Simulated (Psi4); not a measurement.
## Single-point calculation, with input and output: Si2H5O2

System: Si2H5O2, multiplicity 2.
Method: r2SCAN/def2-SVP, UKS (Psi4 1.11).

The geometry comes from this level: PBE0-D4/def2-TZVP.

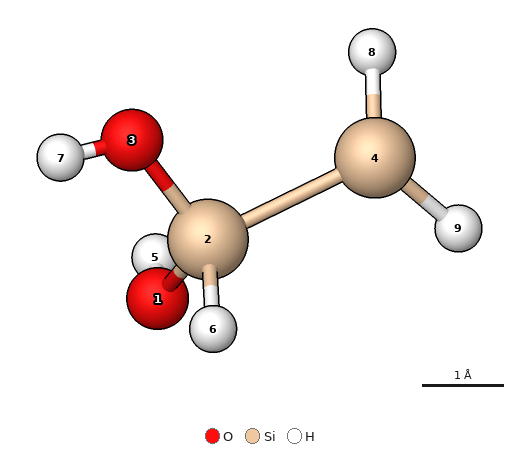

**Figure 1.** The structure as given in the input (ball-and-stick view, seen at a tilt; atoms are numbered from 1 in the order of the input). Bond lengths as drawn: H–O 0.96 Å, H–Si 1.48 to 1.49 Å, O–Si 1.65 Å and Si–Si 2.33 Å.

Key numbers:

```tsv
quantity	value
outcome	converged
total energy	−732.044129 hartree
basis functions	89
⟨S²⟩	0.756
dipole moment	1.50 D
hardware	1 thread of Intel Xeon (Sapphire Rapids), 16 GiB of memory available, shared host
wall time	17 s
peak memory	1.2 GiB
```

Input (calc.py):
```python
import psi4

psi4.set_memory('1600 MB')
psi4.set_num_threads(1)
psi4.core.set_output_file('run.log', False)

molecule = psi4.geometry("""
0 2
O      0.977800     1.346300    -0.652900
Si     0.627900     0.002600     0.233700
O      1.015600    -1.393100    -0.547700
Si    -1.631500    -0.274800     0.734700
H      0.462100     1.496400    -1.447300
H      1.454900     0.190700     1.451300
H      1.938600    -1.537200    -0.765700
H     -2.473500    -0.787500    -0.381000
H     -2.283400     0.910000     1.357900
units angstrom
symmetry c1
""")

psi4.set_options({
    'basis': 'def2-SVP',
    'reference': 'uks',
    'scf_type': 'df',
    'guess': 'huckel',
})

energy_value = psi4.energy('R2SCAN')
print(f'R2SCAN energy: {energy_value:.10f} Eh')
```

Run as:
```bash
python calc.py
```

Output:
```
=> Loading Basis Set <=

    Name: DEF2-SVP
    Role: ORBITAL
    Keyword: BASIS

         ---------------------------------------------------------
                                   SCF
                              UKS Reference
                        1 Threads,   1525 MiB Core
         ---------------------------------------------------------

  ==> Geometry <==

    Molecular point group: c1
    Full point group: C1

    Geometry (in Angstrom), charge = 0, multiplicity = 2:

       Center              X                  Y                   Z               Mass
    ------------   -----------------  -----------------  -----------------  -----------------
         O            0.946630080422     1.433298339675    -0.740080042542    15.994914619570
         SI           0.596730080422     0.089598339675     0.146519957458    27.976926534650
         O            0.984430080422    -1.306101660325    -0.634880042542    15.994914619570
         SI          -1.662669919578    -0.187801660325     0.647519957458    27.976926534650
         H            0.430930080422     1.583398339675    -1.534480042542     1.007825032230
         H            1.423730080422     0.277698339675     1.364119957458     1.007825032230
         H            1.907430080422    -1.450201660325    -0.852880042542     1.007825032230
         H           -2.504669919578    -0.700501660325    -0.468180042542     1.007825032230
         H           -2.314569919578     0.996998339675     1.270719957458     1.007825032230

  Running in c1 symmetry.

  Rotational constants: A =      0.21258  B =      0.09897  C =      0.07533 [cm^-1]
  Rotational constants: A =   6372.92529  B =   2967.10062  C =   2258.44264 [MHz]
  Nuclear repulsion =  218.273633133301928

  Charge       = 0
  Multiplicity = 2
  Electrons    = 49
  Nalpha       = 25
  Nbeta        = 24

  ==> Algorithm <==

  SCF Algorithm Type is DF.
  DIIS enabled.
  MOM disabled.
  Fractional occupation disabled.
  Guess Type is HUCKEL.
  Energy threshold   = 1.00e-06
  Density threshold  = 1.00e-06
  Integral threshold = 1.00e-12

  ==> Primary Basis <==

  Basis Set: DEF2-SVP
    Blend: DEF2-SVP
    Number of shells: 43
    Number of basis functions: 89
    Number of Cartesian functions: 93
    Spherical Harmonics?: true
    Max angular momentum: 2

  ==> DFT Potential <==

   => LibXC <=

    Version 7.1.2

   => Composite Functional: R2SCAN <=

    r2SCAN Meta-GGA XC Functional  (0.1021/acs.jpclett.0c02405)

    Deriv               =              1
    GGA                 =           TRUE
    Meta                =           TRUE

    Exchange Hybrid     =          FALSE
    MP2 Hybrid          =          FALSE

   => Exchange Functionals <=

    1.0000   XC_MGGA_X_R2SCAN

   => Correlation Functionals <=

    1.0000   XC_MGGA_C_R2SCAN

   => LibXC Density Thresholds  <==

    XC_MGGA_C_R2SCAN:  1.00E-15
    XC_MGGA_X_R2SCAN:  1.00E-11

   => Molecular Quadrature <=

    Radial Scheme          =       TREUTLER
    Pruning Scheme         =           NONE
    Nuclear Scheme         =       TREUTLER

    Blocking Scheme        =         OCTREE
    BS radius alpha        =              1
    Pruning alpha          =              1
    Radial Points          =             75
    Spherical Points       =            302
    Total Points           =         194097
    Total Blocks           =           1499
    Max Points             =            256
    Max Functions          =             87
    Weights Tolerance      =       1.00E-15

   => Loading Basis Set <=

    Name: (DEF2-SVP AUX)
    Role: JKFIT
    Keyword: DF_BASIS_SCF

  ==> Integral Setup <==

  DFHelper Memory: AOs need 0.032 GiB; user supplied 0.215 GiB.
  SCF_SUBTYPE=INCORE selected. In-core MEM_DF algorithm will be used.
  Using in-core AOs.

  ==> MemDFJK: Density-Fitted J/K Matrices <==

    J tasked:                   Yes
    K tasked:                    No
    wK tasked:                   No
    Memory [MiB]:               219
    Algorithm:                 Core
    Schwarz Cutoff:           1E-12
    Mask sparsity (%):       2.8027
    Fitting Condition:        1E-10

   => Auxiliary Basis Set <=

  Basis Set: (DEF2-SVP AUX)
    Blend: DEF2-UNIVERSAL-JKFIT
    Number of shells: 156
    Number of basis functions: 500
    Number of Cartesian functions: 596
    Spherical Harmonics?: true
    Max angular momentum: 4

  Cached 100.0% of DFT collocation blocks in 0.903 [GiB].

  Minimum eigenvalue in the overlap matrix is 8.8955374501E-03.
  Reciprocal condition number of the overlap matrix is 2.0077075666E-03.
    Using symmetric orthogonalization.

  ==> Pre-Iterations <==

   -------------------------------------------------------
    Irrep   Nso     Nmo     Nalpha   Nbeta   Ndocc  Nsocc
   -------------------------------------------------------
     A         89      89      25      24      24       1
   -------------------------------------------------------
    Total      89      89      25      24      24       1
   -------------------------------------------------------

  ==> Iterations <==

                           Total Energy        Delta E     RMS |[F,P]|

   @DF-UKS iter   1:  -731.10450268554541   -7.31105e+02   1.87627e-02 ADIIS/DIIS
   @DF-UKS iter   2:  -731.69637191714241   -5.91869e-01   9.59034e-03 ADIIS/DIIS
   @DF-UKS iter   3:  -731.78792651727304   -9.15546e-02   8.98079e-03 ADIIS/DIIS
   @DF-UKS iter   4:  -732.03930004438735   -2.51374e-01   1.12689e-03 ADIIS/DIIS
   @DF-UKS iter   5:  -732.04346883361393   -4.16879e-03   3.80398e-04 ADIIS/DIIS
   @DF-UKS iter   6:  -732.04406232285532   -5.93489e-04   1.25121e-04 ADIIS/DIIS
   @DF-UKS iter   7:  -732.04411633221798   -5.40094e-05   6.23612e-05 DIIS
   @DF-UKS iter   8:  -732.04412875433547   -1.24221e-05   9.29630e-06 DIIS
   @DF-UKS iter   9:  -732.04412929334671   -5.39011e-07   2.41446e-06 DIIS
   @DF-UKS iter  10:  -732.04412934437698   -5.10303e-08   8.44611e-07 DIIS
  Energy and wave function converged.

  ==> Post-Iterations <==

   Electrons on quadrature grid:
      Nalpha   =   24.9999986243 ; deviation = -1.376e-06
      Nbeta    =   23.9999990276 ; deviation = -9.724e-07
      Ntotal   =   48.9999976519 ; deviation = -2.348e-06

   @Spin Contamination Metric:   6.366908578E-03
   @S^2 Expected:                7.500000000E-01
   @S^2 Observed:                7.563669086E-01
   @S   Expected:                5.000000000E-01
   @S   Observed:                5.000000000E-01

    Orbital Energies [Eh]
    ---------------------

    Alpha Occupied:

       1A    -65.858080     2A    -65.810475     3A    -18.967378
       4A    -18.965298     5A     -5.242478     6A     -5.205249
       7A     -3.588622     8A     -3.587302     9A     -3.585966
      10A     -3.554064    11A     -3.548606    12A     -3.548050
      13A     -0.968181    14A     -0.948963    15A     -0.550119
      16A     -0.499782    17A     -0.483853    18A     -0.384011
      19A     -0.359582    20A     -0.350124    21A     -0.326102
      22A     -0.297871    23A     -0.288333    24A     -0.266216
      25A     -0.197820

    Alpha Virtual:

      26A     -0.009725    27A      0.014763    28A      0.041209
      29A      0.059983    30A      0.081666    31A      0.103550
      32A      0.125746    33A      0.145520    34A      0.181242
      35A      0.268858    36A      0.290468    37A      0.324767
      38A      0.365217    39A      0.368527    40A      0.393872
      41A      0.436980    42A      0.453464    43A      0.483065
      44A      0.516596    45A      0.530278    46A      0.541295
      47A      0.567183    48A      0.581859    49A      0.630814
      50A      0.655798    51A      0.679918    52A      0.724984
      53A      0.836303    54A      0.854604    55A      0.900668
      56A      0.946387    57A      0.996225    58A      1.023388
      59A      1.032917    60A      1.080853    61A      1.177636
      62A      1.198141    63A      1.209757    64A      1.377841
      65A      1.453557    66A      1.463619    67A      1.491308
      68A      1.562080    69A      1.581605    70A      1.614326
      71A      1.660446    72A      1.702536    73A      1.731444
      74A      1.769304    75A      2.051617    76A      2.140033
      77A      2.228418    78A      2.260129    79A      2.278689
      80A      2.615857    81A      2.798872    82A      2.873489
      83A      2.896323    84A      2.963490    85A      2.977757
      86A      3.135724    87A      3.210177    88A      3.731484
      89A      3.759861

    Beta Occupied:

       1A    -65.858086     2A    -65.807040     3A    -18.966178
       4A    -18.965098     5A     -5.242462     6A     -5.202407
       7A     -3.588630     8A     -3.587360     9A     -3.585861
      10A     -3.545860    11A     -3.545739    12A     -3.545225
      13A     -0.966929    14A     -0.947707    15A     -0.546566
      16A     -0.496118    17A     -0.465571    18A     -0.383415
      19A     -0.357050    20A     -0.347464    21A     -0.321687
      22A     -0.296170    23A     -0.286975    24A     -0.259142

    Beta Virtual:

      25A     -0.110539    26A     -0.003106    27A      0.036979
      28A      0.056293    29A      0.071540    30A      0.091115
      31A      0.107782    32A      0.135044    33A      0.153153
      34A      0.209864    35A      0.275993    36A      0.295623
      37A      0.328501    38A      0.383699    39A      0.403352
      40A      0.414753    41A      0.451256    42A      0.466468
      43A      0.486335    44A      0.517983    45A      0.543425
      46A      0.554187    47A      0.591914    48A      0.599483
      49A      0.643349    50A      0.659647    51A      0.681806
      52A      0.739598    53A      0.837889    54A      0.856720
      55A      0.902284    56A      0.949687    57A      0.998028
      58A      1.024936    59A      1.036447    60A      1.082465
      61A      1.178863    62A      1.199503    63A      1.211195
      64A      1.379335    65A      1.445696    66A      1.463642
      67A      1.491512    68A      1.556992    69A      1.575548
      70A      1.613046    71A      1.660172    72A      1.702654
      73A      1.721619    74A      1.769842    75A      2.040190
      76A      2.138743    77A      2.219057    78A      2.260490
      79A      2.280608    80A      2.618274    81A      2.801443
      82A      2.875683    83A      2.898811    84A      2.964621
      85A      2.979430    86A      3.137382    87A      3.211802
      88A      3.733087    89A      3.761105

    Final Occupation by Irrep:
              A
    DOCC [    24 ]
    SOCC [     1 ]
    NA   [    25 ]
    NB   [    24 ]

  @DF-UKS Final Energy:  -732.04412934437698

   => Energetics <=

    Nuclear Repulsion Energy =            218.2736331333019280
    One-Electron Energy =               -1447.2030860456895880
    Two-Electron Energy =                 557.7158700588663578
    DFT Exchange-Correlation Energy =     -60.8305464908556388
    Empirical Dispersion Energy =           0.0000000000000000
    VV10 Nonlocal Energy =                  0.0000000000000000
    Total Energy =                       -732.0441293443769837

  UHF NO Occupations:
  HONO-2 :   23  A 1.9996206
  HONO-1 :   24  A 1.9975708
  HONO-0 :   25  A 1.0000000
  LUNO+0 :   26  A 0.0024292
  LUNO+1 :   27  A 0.0003794
  LUNO+2 :   28  A 0.0003334
  LUNO+3 :   29  A 0.0000349

Computation Completed

Properties will be evaluated at   0.000000,   0.000000,   0.000000 [a0]

Properties computed using the SCF density matrix

 Multipole Moments:

 ------------------------------------------------------------------------------------
     Multipole            Electronic (a.u.)      Nuclear  (a.u.)        Total (a.u.)
 ------------------------------------------------------------------------------------

 L = 1.  Multiply by 2.5417464519 to convert [e a0] to [Debye]
 Dipole X            :          1.3028367           -1.0050056            0.2978311
 Dipole Y            :         -0.6670301            0.6616283           -0.0054017
 Dipole Z            :         -0.3119718           -0.1961953           -0.5081671
 Magnitude           :                                                    0.5890385

 ------------------------------------------------------------------------------------

	total time  =         15 seconds =       0.25 minutes
```
